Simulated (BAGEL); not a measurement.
**CH3BCl2 (BCl2Me) at RI-MP2/def2-SVPD (density fitting with qzvpp-jkfit)**

What is the energy change on altering one bond length of CH3BCl2 (BCl2Me) at RI-MP2/def2-SVPD (density fitting with qzvpp-jkfit)? 

The calculation is run with BAGEL 1.2.2.

16 further runs of the same task are left out: 16 set aside as unsound or not needed.

## (1) The molecule

CH3BCl2 has 7 atoms, charge 0, and is taken as a singlet. As SMILES, `CB(Cl)Cl`. The coordinates come from a GFN2-xTB relaxation.

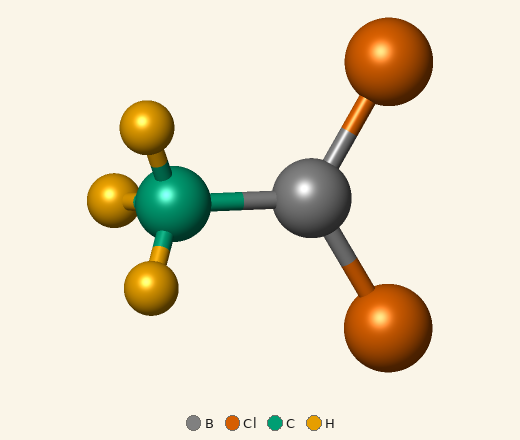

The structure, seen from a chosen angle (boron grey, chlorine orange, carbon teal, hydrogen amber).

## (2) The energy at RI-MP2/def2-SVPD (density fitting with qzvpp-jkfit)

Input file calc.json:

```json
{ "bagel": [

{
  "title": "molecule",
  "basis": "def2-svpd.json",
  "df_basis": "qzvpp-jkfit",
  "angstrom": true,
  "geometry": [
    { "atom": "B", "xyz": [    0.407670,    0.714760,    0.010450 ] },
    { "atom": "Cl", "xyz": [    2.127200,    0.742520,    0.021440 ] },
    { "atom": "Cl", "xyz": [   -0.425000,    2.216380,   -0.044730 ] },
    { "atom": "C", "xyz": [   -0.380800,   -0.655270,    0.017870 ] },
    { "atom": "H", "xyz": [   -0.469810,   -1.039470,   -0.998600 ] },
    { "atom": "H", "xyz": [   -1.392140,   -0.555210,    0.403330 ] },
    { "atom": "H", "xyz": [    0.132870,   -1.423710,    0.590240 ] }
  ]
},
{ "title": "hf", "charge": 0 },
{ "title": "mp2", "charge": 0, "ncore": 12 }

]}
```

The basis set def2-SVPD is read from a file made from the Basis Set Exchange's data (not shown).

Command:

```console
BAGEL_NUM_THREADS=1 BAGEL calc.json > calc.out
```

Output:

```text
* using 1 threads per process

  ===============================================================
  ===============================================================

  *** Geometry ***

  { "atom" : "B", "xyz" : [      0.770385,      1.350701,      0.019748 ] },
  { "atom" : "Cl", "xyz" : [      4.019825,      1.403159,      0.040516 ] },
  { "atom" : "Cl", "xyz" : [     -0.803134,      4.188351,     -0.084527 ] },
  { "atom" : "C", "xyz" : [     -0.719608,     -1.238281,      0.033769 ] },
  { "atom" : "H", "xyz" : [     -0.887812,     -1.964314,     -1.887081 ] },
  { "atom" : "H", "xyz" : [     -2.630763,     -1.049195,      0.762183 ] },
  { "atom" : "H", "xyz" : [      0.251088,     -2.690422,      1.115392 ] },

  Number of auxiliary basis functions:      460

  Since a DF basis is specified, we compute 2- and 3-index integrals:
    o Being stored without compression. Storage requirement is 0.051 GB

  Number of basis functions:      118
  Number of electrons      :       48

    * METHOD: MOLECULE                             0.23

  *** RHF ***

  === Nuclear Repulsion ===
   181.2649745021

      * DIIS with orbital gradients will be used.

  === RHF iteration (def2-svpd.json) ===
      0       -982.95548050          0.01086875           0.11
      1       -983.05906517          0.00458415           0.11
      2       -983.07061787          0.00111717           0.11
      3       -983.07183600          0.00017514           0.11
      4       -983.07186859          0.00005843           0.13
      5       -983.07187242          0.00001724           0.11
      6       -983.07187269          0.00000627           0.11
      7       -983.07187273          0.00000126           0.11
      8       -983.07187273          0.00000035           0.11
      9       -983.07187273          0.00000012           0.11
     10       -983.07187273          0.00000004           0.11
     11       -983.07187273          0.00000001           0.11
     12       -983.07187273          0.00000000           0.11
    * SCF iteration converged.

    * Permanent dipole moment:
           (    0.279182,     0.482444,     0.002812) a.u.

    * METHOD: HF                                   1.68

  *** RHF ***

  === Nuclear Repulsion ===
   181.2649745021

      * DIIS with orbital gradients will be used.

  === RHF iteration (def2-svpd.json) ===
      0       -983.07187273          0.00000000           0.11
    * SCF iteration converged.

    * Permanent dipole moment:
           (    0.279182,     0.482444,     0.002812) a.u.

  === DF-MP2 calculation ===

    * freezing 12 orbitals
    * 3-index integral transformation done
    * assembly done

      MP2 correlation energy:   -0.5264667596      0.07

      MP2 total energy:       -983.5983394883

    * METHOD: MP2                                  0.31

  ===============================================================
```

It took 2.5 s on 1 thread of Arm Neoverse V2, shared host; peak memory 0.15 GiB.

## (3) The distorted shape at the same level

Input file job.json:

```json
{ "bagel": [

{
  "title": "molecule",
  "basis": "def2-svpd.json",
  "df_basis": "qzvpp-jkfit",
  "angstrom": true,
  "geometry": [
    { "atom": "B", "xyz": [    0.330600,    0.830055,   -0.075427 ] },
    { "atom": "Cl", "xyz": [    2.050130,    0.857815,   -0.064437 ] },
    { "atom": "Cl", "xyz": [   -0.502070,    2.331675,   -0.130607 ] },
    { "atom": "C", "xyz": [   -0.457870,   -0.539975,   -0.068007 ] },
    { "atom": "H", "xyz": [   -0.546880,   -0.924175,   -1.084477 ] },
    { "atom": "H", "xyz": [   -1.469210,   -0.439915,    0.317453 ] },
    { "atom": "H", "xyz": [    0.132870,   -1.423710,    0.590240 ] }
  ]
},
{
  "title": "hf"
},
{
  "title": "mp2",
  "ncore": 12
}

]}
```

The basis set def2-SVPD is read from a file made from the Basis Set Exchange's data (not shown).

Command:

```console
BAGEL_NUM_THREADS=1 BAGEL job.json > job.out
```

Output:

```text
* using 1 threads per process

  ===============================================================
  ===============================================================

  *** Geometry ***

  { "atom" : "B", "xyz" : [      0.624743,      1.568577,     -0.142536 ] },
  { "atom" : "Cl", "xyz" : [      3.874184,      1.621035,     -0.121768 ] },
  { "atom" : "Cl", "xyz" : [     -0.948775,      4.406227,     -0.246811 ] },
  { "atom" : "C", "xyz" : [     -0.865249,     -1.020405,     -0.128515 ] },
  { "atom" : "H", "xyz" : [     -1.033453,     -1.746438,     -2.049365 ] },
  { "atom" : "H", "xyz" : [     -2.776405,     -0.831319,      0.599899 ] },
  { "atom" : "H", "xyz" : [      0.251088,     -2.690422,      1.115392 ] },

  Number of auxiliary basis functions:      460

  Since a DF basis is specified, we compute 2- and 3-index integrals:
    o Being stored without compression. Storage requirement is 0.051 GB

  Number of basis functions:      118
  Number of electrons      :       48

    * METHOD: MOLECULE                             0.23

  *** RHF ***

  === Nuclear Repulsion ===
   180.6400289565

      * DIIS with orbital gradients will be used.

  === RHF iteration (def2-svpd.json) ===
      0       -982.94500272          0.01044863           0.11
      1       -983.04630196          0.00451820           0.11
      2       -983.05794299          0.00114010           0.11
      3       -983.05922909          0.00019927           0.11
      4       -983.05927041          0.00006813           0.13
      5       -983.05927528          0.00002037           0.11
      6       -983.05927568          0.00000687           0.12
      7       -983.05927573          0.00000135           0.11
      8       -983.05927574          0.00000044           0.12
      9       -983.05927574          0.00000017           0.12
     10       -983.05927574          0.00000005           0.12
     11       -983.05927574          0.00000002           0.11
     12       -983.05927574          0.00000001           0.11
    * SCF iteration converged.

    * Permanent dipole moment:
           (    0.298672,     0.449201,     0.022968) a.u.

    * METHOD: HF                                   1.72

  *** RHF ***

  === Nuclear Repulsion ===
   180.6400289565

      * DIIS with orbital gradients will be used.

  === RHF iteration (def2-svpd.json) ===
      0       -983.05927574          0.00000000           0.11
    * SCF iteration converged.

    * Permanent dipole moment:
           (    0.298672,     0.449201,     0.022968) a.u.

  === DF-MP2 calculation ===

    * freezing 12 orbitals
    * 3-index integral transformation done
    * assembly done

      MP2 correlation energy:   -0.5282292101      0.08

      MP2 total energy:       -983.5875049474

    * METHOD: MP2                                  0.33

  ===============================================================
```

Run time: 2.5 s. Hardware: 1 thread of Arm Neoverse V2, shared host; peak memory 0.15 GiB.

## (4) Outcome

At RI-MP2/def2-SVPD (density fitting with qzvpp-jkfit), 12 core orbitals frozen:

```
                                                         quantity          value
                                        first shape: total energy  -983.59834 Eh
        first shape: correlation energy (12 core orbitals frozen)     -526.5 mEh
                                    distorted shape: total energy  -983.58750 Eh
    distorted shape: correlation energy (12 core orbitals frozen)     -528.2 mEh
energy change with the C4–H7 bond stretched from 1.087 to 1.250 Å       0.295 eV
```

**Reading.** With the C4–H7 bond stretched from 1.087 to 1.250 Å the energy rises by 0.29 eV (6.8 kcal/mol). The first shape isn't relaxed at this level, so the change isn't measured from a minimum.
